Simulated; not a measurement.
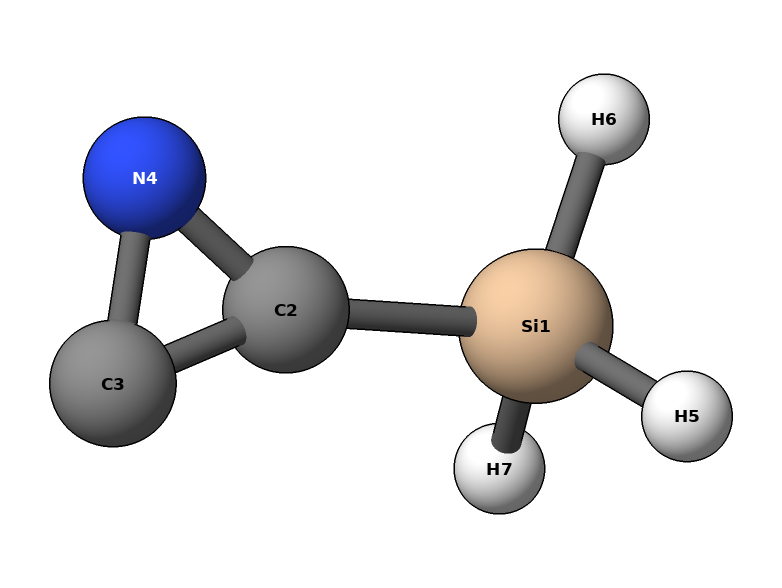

The questions are on Mulliken charges. Computed geometry: PBE-D4/def2-SVP optimisation. No frequency run is at hand to confirm it as a minimum. Level of theory: RKS PBE-D4/def2-SVP.

List the Mulliken charges.

| atom | value (e) |
| --- | --- |
| Si1 | 0.33 |
| C2 | −0.10 |
| C3 | −0.13 |
| N4 | −0.04 |
| H5 | −0.02 |
| H6 | −0.03 |
| H7 | −0.02 |

Mulliken values depend strongly on the basis set and can even reverse the polarity of a bond.

Time and hardware: the run behind this (7 atoms in its input) took 12 s (wall time) on 2 threads of Arm Neoverse V1. The host was shared, so the time is rough. The program was a development build.
